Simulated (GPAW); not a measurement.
**W2CCl2 MXene monolayer in an electric field**

Aim: the dipole that a field along the normal induces in W2CCl2 MXene monolayer.

Program: GPAW 26.7.0. Level of theory: GPAW, PAW setups; layer in a repeated cell with vacuum, relaxation of atoms and in-plane cell, in the first sound run; inputs show where later runs differ. Results are calculated unless marked as measured.

## (1) The starting structure

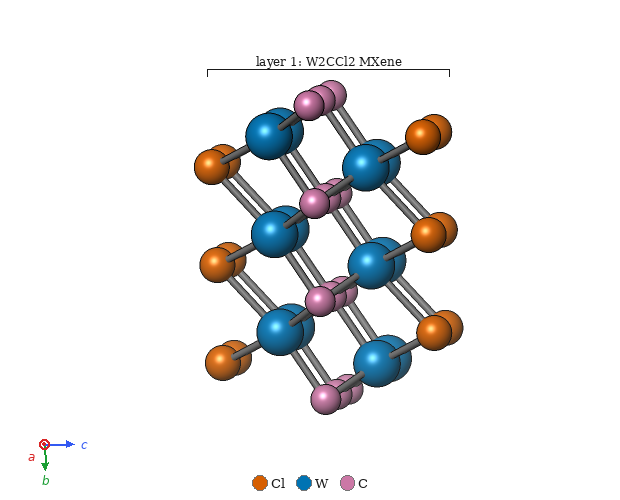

The starting structure, seen from the side, with the c axis across the page (chlorine orange, tungsten blue, carbon pink). 2×3×1 cells are drawn. Some periodic images of atoms are drawn too.

The cell holds 5 atoms: 2 Cl, 2 W and 1 C. Its edges and angles: a = 3.125 Å, b = 3.125 Å, c = 21.863 Å, α = 90.0°, β = 90.0°, γ = 120.0°. Vacuum lies along c.

## (2) Relaxing the atoms

The atoms are relaxed first, since the surface dipole, and with it the work function, follows the positions of the outer layers.

run.py

```python
import json
import numpy as np
from ase import Atoms
from ase.filters import FrechetCellFilter
from ase.optimize import BFGS
from gpaw import GPAW, PW

slab = Atoms(
    ['Cl', 'W', 'C', 'W', 'Cl'],
    positions=[
        [-0.00000, 1.80446, 8.00000],
        [1.56270, 0.90223, 9.69836],
        [0.00000, 0.00000, 10.93156],
        [-0.00000, 1.80446, 12.16477],
        [1.56270, 0.90223, 13.86312]],
    cell=[[3.12541, 0.0, 0.0], [-1.5627, 2.70668, 0.0], [0.0, 0.0, 21.8631]],
    pbc=[True, True, True])

slab.calc = GPAW(mode=PW(600), xc='PBE', kpts={'size': (12, 12, 1), 'gamma': True},
                 occupations={'name': 'fermi-dirac', 'width': 0.05}, nbands='160%',
                 convergence={'density': 1e-05}, maxiter=200,
                 symmetry={'tolerance': 1e-3}, txt='slab.txt')
result = {}
# The in-plane cell is free; stress needs a cell that repeats along all three vectors
path = []
opt = BFGS(FrechetCellFilter(slab, mask=[1, 1, 0, 0, 0, 1]), maxstep=0.2)
opt.attach(lambda: path.append((slab.get_potential_energy(), slab.positions.tolist(), slab.get_forces().tolist())))
result['relaxed'] = bool(opt.run(fmax=0.02, steps=45))
result['path'] = path
result['cell'] = slab.cell.tolist()
print('in-plane lattice', slab.cell.cellpar().round(4)[[0, 1, 5]])
energy = slab.get_potential_energy()
fermi = slab.calc.get_fermi_level()
v = slab.calc.get_electrostatic_potential().mean((0, 1)) - fermi
n = slab.calc.get_pseudo_density().mean((0, 1))
L = slab.cell[2, 2]
z = np.arange(len(v)) * L / len(v)
low, high = slab.positions[:, 2].min(), slab.positions[:, 2].max()
below, above = np.interp([low - 5.8, high + 5.8], z, v)
slopes = [np.interp(x, z, np.gradient(v, z)) for x in (low - 5.8, high + 5.8)]
eps = np.array([[slab.calc.get_eigenvalues(k, s) for k in range(len(slab.calc.get_ibz_k_points()))]
                for s in range(slab.calc.get_number_of_spins())]) - fermi
top, bottom = eps[eps < 0].max(), eps[eps > 0].min()
dipole = slab.get_dipole_moment()[2]
print(f'energy {energy:.4f} eV, Fermi level {fermi:.4f} eV, dipole {dipole:.5f} e A')
print(f'potential 5.8 A off the faces, from the Fermi level: lower {below:.4f} eV, upper {above:.4f} eV')
print(f'slope of the potential there: lower {slopes[0]:.5f}, upper {slopes[1]:.5f} eV/A')
print(f'nearest levels on the mesh: {top:.4f} and {bottom:.4f} eV')
print('magnetic moment', round(slab.get_magnetic_moment(), 3))
result.update(energy=energy, fermi=fermi, dipole=dipole, below=below, above=above, slopes=slopes, edges=[top, bottom],
              z=z.tolist(), v=v.tolist(), n=n.tolist(), positions=slab.positions.tolist(),
              forces=slab.get_forces(apply_constraint=False).tolist(), moments=slab.get_magnetic_moments().tolist())
json.dump(result, open('result.json', 'w'))
```

Command:

```console
> OMP_NUM_THREADS=1 OPENBLAS_NUM_THREADS=1 python run.py
```

What it wrote:

```text
Step          Energy          fmax
BFGS:    0      -35.563499        1.837653
BFGS:    1      -35.727642        1.743349
BFGS:    2      -36.054966        3.207172
BFGS:    3      -36.234312        2.047673
BFGS:    4      -36.376602        0.753637
BFGS:    5      -36.406198        0.731651
BFGS:    6      -36.476000        0.701754
BFGS:    7      -36.620031        0.989340
BFGS:    8      -36.774029        0.974639
BFGS:    9      -36.817365        0.842047
BFGS:   10      -36.912185        1.070665
BFGS:   11      -36.918516        0.369932
BFGS:   12      -36.937507        0.191083
BFGS:   13      -36.939957        0.177082
BFGS:   14      -36.940764        0.045676
BFGS:   15      -36.940800        0.001512
in-plane lattice [  3.3788   3.3788 120.    ]
energy -36.9323 eV, Fermi level 1.2225 eV, dipole 0.00051 e A
potential 5.8 A off the faces, from the Fermi level: lower 4.0334 eV, upper 4.0317 eV
slope of the potential there: lower 0.00034, upper 0.00035 eV/A
nearest levels on the mesh: -0.0411 and 0.0764 eV
magnetic moment 0.0
```

Run time: 29 min. Hardware: 1 thread of Arm Neoverse V1, shared host; peak memory 0.51 GiB.

Numbers from this step:

| Item | Value |
| --- | --- |
| dipole along the normal | 5.10e-4 e·Å |
| levels nearest the Fermi level on the mesh | -0.04114, 0.07643 eV from the Fermi level |

The electrostatic potential energy of an electron (without an applied field's), less the Fermi level, planar mean oscillates, so the rows of the table below give means over windows of 2 Å about each position, cut where the curve ends. Its maxima inside the range that stand out by 2 % of the span (Å: eV): 9.0: -3.96, 10.7: -14.8, 11.2: -14.8, 12.9: -3.96. Its minima: 8.2: -17.5, 10.1: -22.0, 10.9: -16.1, 11.8: -22.0, 13.6: -17.5.

Table of electrostatic potential energy of an electron (without an applied field's), less the Fermi level, planar mean by z; means over each step:

```csv
z (Å),"electrostatic potential energy of an electron (without an applied field's), less the Fermi level, planar mean (eV)"
0,4.03
2,4.03
4,4.03
6,3.92
8,-6.37
10,-14.9
12,-14.0
14,-5.86
16,3.96
18,4.03
20,4.03
```

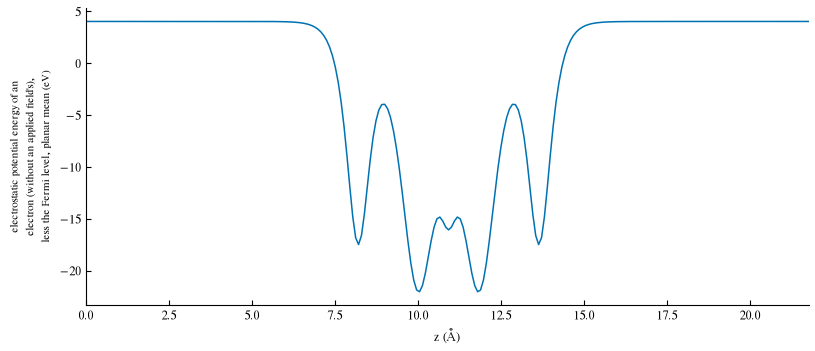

Electrostatic potential energy of an electron (without an applied field's), less the Fermi level, planar mean, plotted against z.

The pseudo valence density, planar mean oscillates, so the rows of the table below give means over windows of 1.4 Å about each position, cut where the curve ends. Its maxima inside the range that stand out by 2 % of the span (Å: e/Å³): 8.6: 0.501, 10.0: 1.38, 11.9: 1.38, 13.3: 0.501. Its minima: 9.1: 0.316, 11.0: 0.737, 12.8: 0.316.

Pseudo valence density, planar mean against z; means over each step:

| z (Å) | pseudo valence density, planar mean (e/Å³) |
| --- | --- |
| 4.90 | 1.0e-4 |
| 6.30 | 0.0104 |
| 7.70 | 0.315 |
| 9.10 | 0.499 |
| 10.50 | 0.981 |
| 11.90 | 0.943 |
| 13.30 | 0.427 |
| 14.70 | 0.146 |
| 16.10 | 0.00167 |
| 17.50 | 1.9e-5 |

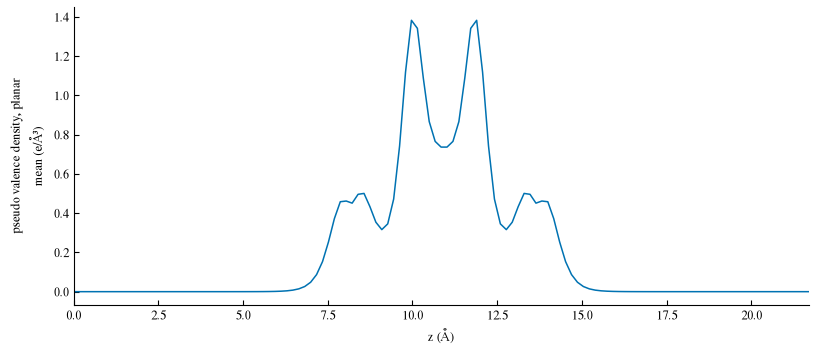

Pseudo valence density, planar mean against z.

The relaxation lowered the energy of the cell by 1.38 eV (energies extrapolated to zero smearing; the optimiser's log prints free energies). The largest force left on a free atom is 0.0015 eV/Å.

## (3) Plane waves, PBE

With the geometry fixed, the planar mean of the potential gives the vacuum level on each side.

This step: GPAW, PAW setups; slab in vacuum (GPAW 26.7.0).

The cell differs from the one that the last finished run ended in (c 21.863 → 21.452 Å).

run.py, as its differences from that of step 2:

```diff
@@ -3,4 +3,2 @@
 from ase import Atoms
-from ase.filters import FrechetCellFilter
-from ase.optimize import BFGS
 from gpaw import GPAW, PW
@@ -10,23 +8,16 @@
     positions=[
-        [-0.00000, 1.80446, 8.00000],
-        [1.56270, 0.90223, 9.69836],
-        [0.00000, 0.00000, 10.93156],
-        [-0.00000, 1.80446, 12.16477],
-        [1.56270, 0.90223, 13.86312]],
-    cell=[[3.12541, 0.0, 0.0], [-1.5627, 2.70668, 0.0], [0.0, 0.0, 21.8631]],
-    pbc=[True, True, True])
+        [-0.00000, 1.95075, 8.00000],
+        [1.68939, 0.97538, 9.80856],
+        [0.00000, 0.00000, 10.72621],
+        [-0.00000, 1.95075, 11.64387],
+        [1.68939, 0.97538, 13.45242]],
+    cell=[[3.37879, -0.0, 0.0], [-1.68939, 2.92612, 0.0], [0.0, 0.0, 21.4524]],
+    pbc=[True, True, False])
 
-slab.calc = GPAW(mode=PW(600), xc='PBE', kpts={'size': (12, 12, 1), 'gamma': True},
+slab.calc = GPAW(mode=PW(500), xc='PBE', kpts={'size': (12, 12, 1), 'gamma': True},
                  occupations={'name': 'fermi-dirac', 'width': 0.05}, nbands='160%',
                  convergence={'density': 1e-05}, maxiter=200,
+                 poissonsolver={'dipolelayer': 'xy'},
                  symmetry={'tolerance': 1e-3}, txt='slab.txt')
 result = {}
-# The in-plane cell is free; stress needs a cell that repeats along all three vectors
-path = []
-opt = BFGS(FrechetCellFilter(slab, mask=[1, 1, 0, 0, 0, 1]), maxstep=0.2)
-opt.attach(lambda: path.append((slab.get_potential_energy(), slab.positions.tolist(), slab.get_forces().tolist())))
-result['relaxed'] = bool(opt.run(fmax=0.02, steps=45))
-result['path'] = path
-result['cell'] = slab.cell.tolist()
-print('in-plane lattice', slab.cell.cellpar().round(4)[[0, 1, 5]])
 energy = slab.get_potential_energy()
```

What it wrote:

```text
energy -36.9045 eV, Fermi level 1.3230 eV, dipole 0.00049 e A
potential 5.8 A off the faces, from the Fermi level: lower 4.0365 eV, upper 4.0289 eV
slope of the potential there: lower 0.00001, upper -0.00001 eV/A
nearest levels on the mesh: -0.0412 and 0.0764 eV
magnetic moment 0.0
```

Run time: 1.7 min. Hardware: 1 thread; peak memory 0.27 GiB.

Numbers from this step:

| Item | Value |
| --- | --- |
| dipole along the normal | 4.91e-4 e·Å |
| levels nearest the Fermi level on the mesh | -0.04117, 0.07643 eV from the Fermi level |
| upper work function | 4.029 eV |
| lower work function | 4.036 eV |

The electrostatic potential energy of an electron (without an applied field's), less the Fermi level, planar mean oscillates, so the rows of the table below give means over windows of 1 Å about each position, cut where the curve ends. Its maxima inside the range that stand out by 2 % of the span (Å: eV): 8.8: -3.98, 10.4: -14.8, 11.0: -14.8, 12.6: -3.98. Its minima: 8.0: -17.3, 9.9: -22.0, 10.7: -16.1, 11.6: -22.0, 13.4: -17.4.

The electrostatic potential energy of an electron (without an applied field's), less the Fermi level, planar mean by z; means over each step:

```
z (Å)  electrostatic potential energy of an electron (without an applied field's), less the Fermi level, planar mean (eV)
    0                                                                                                                4.04
    1                                                                                                                4.04
    2                                                                                                                4.04
    3                                                                                                                4.04
    4                                                                                                                4.04
    5                                                                                                                4.03
    6                                                                                                                3.95
    7                                                                                                                1.65
    8                                                                                                               -12.0
    9                                                                                                               -7.70
   10                                                                                                               -18.8
   11                                                                                                               -16.5
   12                                                                                                               -15.0
   13                                                                                                               -9.13
   14                                                                                                               -4.79
   15                                                                                                                3.65
   16                                                                                                                4.01
   17                                                                                                                4.03
   18                                                                                                                4.03
   19                                                                                                                4.03
   20                                                                                                                4.03
   21                                                                                                                4.03
```

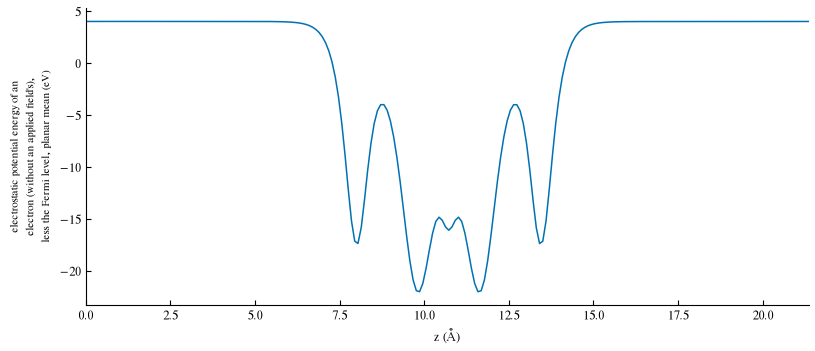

Electrostatic potential energy of an electron (without an applied field's), less the Fermi level, planar mean against z.

The pseudo valence density, planar mean oscillates, so the rows of the table below give means over windows of 1.53 Å about each position, cut where the curve ends. Its maxima inside the range that stand out by 2 % of the span (Å: e/Å³): 8.2: 0.505, 9.8: 1.39, 11.7: 1.39, 13.2: 0.505. Its minima: 9.0: 0.326, 10.7: 0.734, 12.5: 0.326.

The pseudo valence density, planar mean by z; means over each step:

```
z (Å)  pseudo valence density, planar mean (e/Å³)
 3.82                                      7.7e-6
 5.35                                      9.8e-4
 6.88                                       0.132
 8.41                                       0.424
 9.95                                       0.955
11.47                                       0.961
13.00                                       0.425
14.53                                       0.141
16.06                                     0.00111
17.59                                      8.7e-6
```

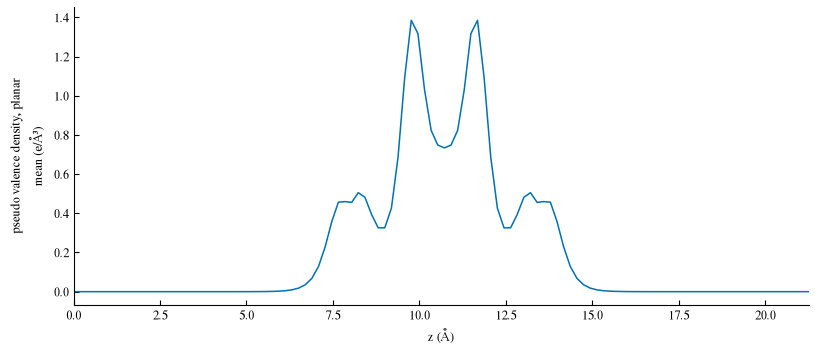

Pseudo valence density, planar mean, plotted against z.

The potential is flat to 1.2e-5 eV/Å where it is read, so the vacuum is wide enough.

## (4) Field on

A uniform field along the normal polarises the slab; the atoms stay fixed, so this is the electronic response alone.

run.py, as its differences from that of step 3:

```diff
@@ -4,2 +4,3 @@
 from gpaw import GPAW, PW
+from gpaw.external import ConstantElectricField
 
@@ -20,2 +21,3 @@
                  poissonsolver={'dipolelayer': 'xy'},
+                 external=ConstantElectricField(-0.2, [0, 0, 1]),
                  symmetry={'tolerance': 1e-3}, txt='slab.txt')
```

What it wrote:

```text
energy -36.9121 eV, Fermi level 1.3215 eV, dipole -0.07598 e A
potential 5.8 A off the faces, from the Fermi level: lower 3.3399 eV, upper 4.7305 eV
slope of the potential there: lower 0.00001, upper -0.00001 eV/A
nearest levels on the mesh: -0.0410 and 0.0763 eV
magnetic moment 0.0
```

The job ended after 6.9 min (1 thread; peak memory 0.61 GiB).

Numbers from this step:

| Property | Result |
| --- | --- |
| dipole along the normal | -0.07598 e·Å |
| levels nearest the Fermi level on the mesh | -0.04104, 0.07632 eV from the Fermi level |
| potential below the slab, the applied field's own ramp left out | 3.340 eV from the Fermi level |
| potential above the slab, the applied field's own ramp left out | 4.730 eV from the Fermi level |

The electrostatic potential energy of an electron (without an applied field's), less the Fermi level, planar mean oscillates, so the rows of the table below give means over windows of 1 Å about each position, cut where the curve ends. Its maxima inside the range that stand out by 2 % of the span (Å: eV): 8.8: -4.34, 10.4: -14.9, 11.0: -14.8, 12.7: -3.60. Its minima: 8.0: -17.9, 9.9: -22.2, 10.7: -16.1, 11.6: -21.8, 13.4: -16.8.

The electrostatic potential energy of an electron (without an applied field's), less the Fermi level, planar mean by z; means over each step:

```csv
z (Å),"electrostatic potential energy of an electron (without an applied field's), less the Fermi level, planar mean (eV)"
0,3.60
1,3.34
2,3.34
3,3.34
4,3.34
5,3.34
6,3.26
7,1.00
8,-12.5
9,-8.03
10,-18.9
11,-16.4
12,-14.7
13,-8.70
14,-4.19
15,4.33
16,4.71
17,4.73
18,4.73
19,4.73
20,4.73
21,4.64
```

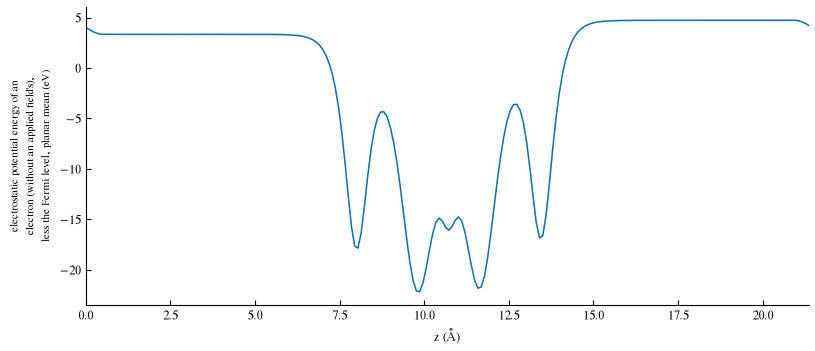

Electrostatic potential energy of an electron (without an applied field's), less the Fermi level, planar mean, plotted against z.

The dipole is now -0.0760 e Å, against 4.9e-4 in the run without a field.

## (5) Field on

run.py, as its differences from that of step 4:

```diff
@@ -21,3 +21,3 @@
                  poissonsolver={'dipolelayer': 'xy'},
-                 external=ConstantElectricField(-0.2, [0, 0, 1]),
+                 external=ConstantElectricField(-0.1, [0, 0, 1]),
                  symmetry={'tolerance': 1e-3}, txt='slab.txt')
```

What it wrote:

```text
energy -36.9064 eV, Fermi level 1.3226 eV, dipole -0.03798 e A
potential 5.8 A off the faces, from the Fermi level: lower 3.6857 eV, upper 4.3809 eV
slope of the potential there: lower 0.00001, upper -0.00001 eV/A
nearest levels on the mesh: -0.0411 and 0.0763 eV
magnetic moment 0.0
```

The job ended after 7.1 min (1 thread; peak memory 0.61 GiB).

This step gave:

| Item | Value |
| --- | --- |
| dipole along the normal | -0.03798 e·Å |
| levels nearest the Fermi level on the mesh | -0.04105, 0.07633 eV from the Fermi level |
| potential below the slab, the applied field's own ramp left out | 3.686 eV from the Fermi level |
| potential above the slab, the applied field's own ramp left out | 4.381 eV from the Fermi level |

The electrostatic potential energy of an electron (without an applied field's), less the Fermi level, planar mean oscillates, so the rows of the table below give means over windows of 2 Å about each position, cut where the curve ends. Its maxima inside the range that stand out by 2 % of the span (Å: eV): 8.8: -4.16, 10.4: -14.8, 11.0: -14.8, 12.7: -3.79. Its minima: 8.0: -17.6, 9.9: -22.1, 10.7: -16.1, 11.6: -21.9, 13.4: -17.1.

The electrostatic potential energy of an electron (without an applied field's), less the Fermi level, planar mean by z; means over each step:

| z (Å) | electrostatic potential energy of an electron (without an applied field's), less the Fermi level, planar mean (eV) |
| --- | --- |
| 0 | 3.75 |
| 2 | 3.69 |
| 4 | 3.69 |
| 6 | 3.46 |
| 8 | -7.39 |
| 10 | -16.0 |
| 12 | -12.9 |
| 14 | -4.61 |
| 16 | 4.34 |
| 18 | 4.38 |
| 20 | 4.38 |

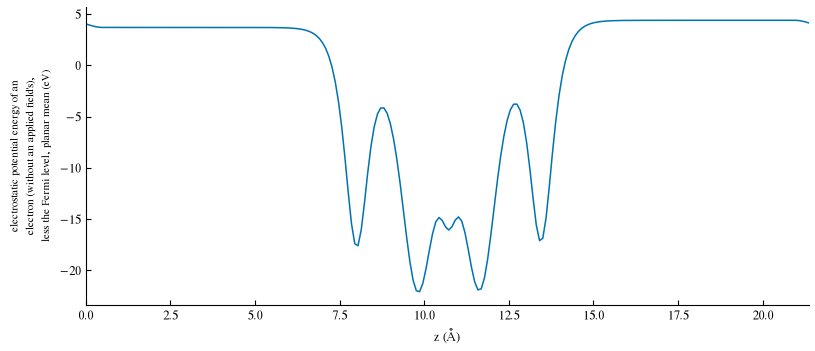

Electrostatic potential energy of an electron (without an applied field's), less the Fermi level, planar mean against z.

The dipole is now -0.0380 e Å, against 4.9e-4 in the run without a field.

## (6) Field on

run.py, as its differences from that of step 5:

```diff
@@ -21,3 +21,3 @@
                  poissonsolver={'dipolelayer': 'xy'},
-                 external=ConstantElectricField(-0.1, [0, 0, 1]),
+                 external=ConstantElectricField(-0.05, [0, 0, 1]),
                  symmetry={'tolerance': 1e-3}, txt='slab.txt')
```

What it wrote:

```text
energy -36.9049 eV, Fermi level 1.3229 eV, dipole -0.01899 e A
potential 5.8 A off the faces, from the Fermi level: lower 3.8591 eV, upper 4.2066 eV
slope of the potential there: lower 0.00001, upper -0.00001 eV/A
nearest levels on the mesh: -0.0411 and 0.0763 eV
magnetic moment 0.0
```

Elapsed: 7 min, on 1 thread; peak memory 0.61 GiB.

## (7) In a field

run.py, as its differences from that of step 6:

```diff
@@ -21,3 +21,3 @@
                  poissonsolver={'dipolelayer': 'xy'},
-                 external=ConstantElectricField(-0.05, [0, 0, 1]),
+                 external=ConstantElectricField(0.05, [0, 0, 1]),
                  symmetry={'tolerance': 1e-3}, txt='slab.txt')
```

What it wrote:

```text
energy -36.9049 eV, Fermi level 1.3229 eV, dipole 0.01899 e A
potential 5.8 A off the faces, from the Fermi level: lower 4.2067 eV, upper 3.8590 eV
slope of the potential there: lower 0.00001, upper -0.00001 eV/A
nearest levels on the mesh: -0.0411 and 0.0763 eV
magnetic moment 0.0
```

Wall time 7.1 min (1 thread); peak memory 0.61 GiB.

## (8) Field on

run.py, as its differences from that of step 7:

```diff
@@ -21,3 +21,3 @@
                  poissonsolver={'dipolelayer': 'xy'},
-                 external=ConstantElectricField(0.05, [0, 0, 1]),
+                 external=ConstantElectricField(0.1, [0, 0, 1]),
                  symmetry={'tolerance': 1e-3}, txt='slab.txt')
```

What it wrote:

```text
energy -36.9064 eV, Fermi level 1.3226 eV, dipole 0.03799 e A
potential 5.8 A off the faces, from the Fermi level: lower 4.3809 eV, upper 3.6857 eV
slope of the potential there: lower 0.00001, upper -0.00001 eV/A
nearest levels on the mesh: -0.0411 and 0.0763 eV
magnetic moment 0.0
```

Elapsed: 7 min, on 1 thread; peak memory 0.61 GiB.

The dipole is now 0.0380 e Å, against 4.9e-4 in the run without a field.

(Continued in part 2 of 2.)

[Logs are printed without paths, hosts, clocks, repeated set-up lines and the standing remarks that a program may print on its own settings, such as how far it seeks lower states.]

[Hosts, paths, dates, database ids (printed as entryN), source tags and the programs' standing remarks are cut or masked in the printed files.]
